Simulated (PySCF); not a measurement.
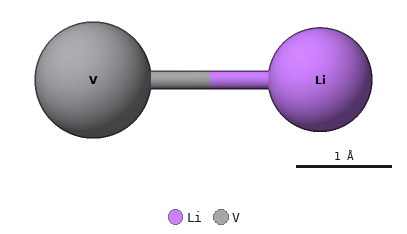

*The structure (ball-and-stick view, seen on its broad side). Sticks mark near contacts.*

Bond lengths as drawn: Li–V 2.39 Å.

## Single-point calculation, with input and output: LiV

The run: single-point calculation of LiV, multiplicity 3. Method and program: ROHF/crenbl (PySCF 2.14.0).

Log
```
PySCF version 2.14.0

[INPUT] verbose = 4
[INPUT] num. atoms = 2
[INPUT] num. electrons = 14
[INPUT] charge = 0
[INPUT] spin (= nelec alpha-beta = 2S) = 2
[INPUT] symmetry True subgroup None
[INPUT] Mole.unit = angstrom
[INPUT] Symbol           X                Y                Z      unit          X                Y                Z       unit  Magmom
[INPUT]  1 Li     0.000000000000   0.000000000000   0.000000000000 AA    0.000000000000   0.000000000000   0.000000000000 Bohr   0.0
[INPUT]  2 V      0.000000000000   0.000000000000   2.389000000000 AA    0.000000000000   0.000000000000   4.514555711586 Bohr   0.0

nuclear repulsion = 2.87957460944328
point group symmetry = Coov
symmetry origin: [0.         0.         3.99364544]
symmetry axis x: [1. 0. 0.]
symmetry axis y: [0. 1. 0.]
symmetry axis z: [0. 0. 1.]
num. orbitals of irrep A1 = 27
num. orbitals of irrep E1x = 16
num. orbitals of irrep E1y = 16
num. orbitals of irrep E2x = 6
num. orbitals of irrep E2y = 6
number of shells = 27
number of NR pGTOs = 71
number of NR cGTOs = 71
basis = crenbl
ecp = {'Li': 'crenbl', 'V': 'crenbl'}
Freeze 0 electrons in irreps []
    14 free electrons in irreps A1 E1x E1y E2x E2y

******** <class 'pyscf.soscf.newton_ah.SecondOrderPCMDFSymAdaptedROHF'> ********
method = SecondOrderPCMDFSymAdaptedROHF
initial guess = minao
damping factor = 0
level_shift factor = 0.3
DIIS = <class 'pyscf.scf.diis.CDIIS'>
diis_start_cycle = 1
diis_space = 8
diis_damp = 0
SCF conv_tol = 1e-09
SCF conv_tol_grad = None
SCF max_cycles = 50
direct_scf = False
num. doubly occ = 6  num. singly occ = 2
******** <class 'pyscf.solvent.pcm.PCM'> (In testing) ********

WARN: PCM is an experimental feature. It is still in testing.
Features and APIs may be changed in the future.

lebedev_order = 29 (302 grids per sphere)
eps = 2.27
frozen = False
******** <class 'pyscf.solvent._attach_solvent.PCMDFSymAdaptedROHF'> Newton solver flags ********
SCF tol = 1e-09
conv_tol_grad = None
max. SCF cycles = 50
direct_scf = False
max_cycle_inner = 12
max_stepsize = 0.05
ah_start_tol = 1e+09
ah_level_shift = 0
ah_conv_tol = 1e-12
ah_lindep = 1e-14
ah_start_cycle = 1
ah_max_cycle = 40
ah_grad_trust_region = 2.5
kf_interval = 4
kf_trust_region = 5
canonicalization = True
Set conv_tol_grad to 3.16228e-05
******** <class 'pyscf.df.df.DF'> ********
auxbasis = def2-universal-jkfit
PCM E_diel = -0.00141174686410179
HOMO (E1y) = -0.0820326872649222  LUMO (E2y) = -0.0704586493524186
PCM E_diel = -0.00397273758533098
Solvent Energy = -0.00397273758533098
Initial guess E= -70.7080750275658  |g|= 1.62534
PCM E_diel = -0.00377688973487371
PCM E_diel = -0.00330240243720862
PCM E_diel = -0.00360173325753766
PCM E_diel = -0.0035946505906572
Solvent Energy = -0.0035946505906572
macro= 0  E= -70.7818870631311  delta_E= -0.073812  |g|= 0.023764  4 KF 13 JK
PCM E_diel = -0.00357304774874218
PCM E_diel = -0.00357236220469095
PCM E_diel = -0.0035705595935982
Solvent Energy = -0.0035705595935982
macro= 1  E= -70.7819710097417  delta_E= -8.39466e-05  |g|= 8.06383e-05  3 KF 14 JK
PCM E_diel = -0.00357021156238211
Solvent Energy = -0.00357021156238211
macro= 2  E= -70.7819710102428  delta_E= -5.01103e-10  |g|= 1.55821e-05  1 KF 3 JK
Canonicalize SCF orbitals
macro X = 3  E=-70.7819710102428  |g|= 1.55821e-05  total 9 KF 34 JK
converged SCF energy = -70.7819710102428

WARN: Orbital degeneracy broken

 ** Mulliken pop  **
pop of  0 Li 2s          -0.00038
pop of  0 Li 3s          -0.04880
pop of  0 Li 4s           0.48411
pop of  0 Li 5s           0.33694
pop of  0 Li 2px          0.00009
pop of  0 Li 2py          0.00009
pop of  0 Li 2pz          0.00261
pop of  0 Li 3px          0.00309
pop of  0 Li 3py          0.00309
pop of  0 Li 3pz          0.05609
pop of  0 Li 4px          0.00199
pop of  0 Li 4py          0.00199
pop of  0 Li 4pz          0.10417
pop of  0 Li 5px          0.00035
pop of  0 Li 5py          0.00035
pop of  0 Li 5pz          0.02268
pop of  1 V 3s           -0.00051
pop of  1 V 4s            0.01511
pop of  1 V 5s           -0.31034
pop of  1 V 6s            1.15133
pop of  1 V 7s            1.13193
pop of  1 V 8s            0.50251
pop of  1 V 9s            0.76067
pop of  1 V 3px          -0.00101
pop of  1 V 3py          -0.00101
pop of  1 V 3pz          -0.00101
pop of  1 V 4px           0.00159
pop of  1 V 4py           0.00159
pop of  1 V 4pz           0.00150
pop of  1 V 5px          -0.05914
pop of  1 V 5py          -0.05914
pop of  1 V 5pz          -0.05816
pop of  1 V 6px           0.40546
pop of  1 V 6py           0.40546
pop of  1 V 6pz           0.40519
pop of  1 V 7px           1.16981
pop of  1 V 7py           1.16981
pop of  1 V 7pz           1.15092
pop of  1 V 8px           0.48253
pop of  1 V 8py           0.48253
pop of  1 V 8pz           0.49982
pop of  1 V 3dxy          0.00000
pop of  1 V 3dyz          0.00265
pop of  1 V 3dz^2         0.00399
pop of  1 V 3dxz          0.00265
pop of  1 V 3dx2-y2       0.00000
pop of  1 V 4dxy          0.00000
pop of  1 V 4dyz          0.04424
pop of  1 V 4dz^2         0.06663
pop of  1 V 4dxz          0.04424
pop of  1 V 4dx2-y2       0.00000
pop of  1 V 5dxy          0.00000
pop of  1 V 5dyz          0.21532
pop of  1 V 5dz^2         0.32770
pop of  1 V 5dxz          0.21532
pop of  1 V 5dx2-y2       0.00000
pop of  1 V 6dxy          0.00000
pop of  1 V 6dyz          0.38591
pop of  1 V 6dz^2         0.61418
pop of  1 V 6dxz          0.38591
pop of  1 V 6dx2-y2       0.00000
pop of  1 V 7dxy          0.00000
pop of  1 V 7dyz          0.29067
pop of  1 V 7dz^2         0.60449
pop of  1 V 7dxz          0.29067
pop of  1 V 7dx2-y2       0.00000
pop of  1 V 8dxy          0.00000
pop of  1 V 8dyz          0.05645
pop of  1 V 8dz^2         0.17662
pop of  1 V 8dxz          0.05645
pop of  1 V 8dx2-y2       0.00000
 ** Mulliken atomic charges  **
charge of    0Li =      0.03156
charge of    1V =     -0.03156
Dipole moment(X, Y, Z, Debye):  0.00000,  0.00000, -2.91638
orbital energies (hartree): [-1.8976 -0.2065 -0.1939  0.0232  0.0232  0.0241  0.0387  0.0387]
```

This output came from the following input.

Input file
```python
from pyscf import gto, scf, solvent

mol = gto.M(
    atom='Li 0 0 0; V 0 0 2.389',
    basis='crenbl',
    ecp={'Li': 'crenbl', 'V': 'crenbl'},
    charge=0,
    spin=2,
    symmetry=True,
    verbose=4,
)
mf = scf.ROHF(mol)
mf = mf.density_fit(auxbasis='def2-universal-jkfit')
mf = solvent.PCM(mf)
mf.with_solvent.eps = 2.27
mf.level_shift = 0.3
mf = mf.newton()
mf.kernel()
mf.mulliken_pop()
mf.dip_moment()
print('orbital energies (hartree):', mf.mo_energy[..., max(0, mol.nelec[1]-3):mol.nelec[0]+3].round(4))
```

Command:
```bash
OMP_NUM_THREADS=1 python input.py
```

Key numbers

```json
{"quantity": "outcome", "value": "converged"}
{"quantity": "SCF energy", "value": "−70.781971 hartree"}
{"quantity": "dipole moment", "value": "2.92 D"}
{"quantity": "hardware", "value": "1 CPU thread, shared host"}
{"quantity": "wall time", "value": "7 s"}
```

Notes on the run: Orbital degeneracy broken; PCM is an experimental feature.

Hardware: one thread of Arm Neoverse N1. The machine was shared with other jobs.
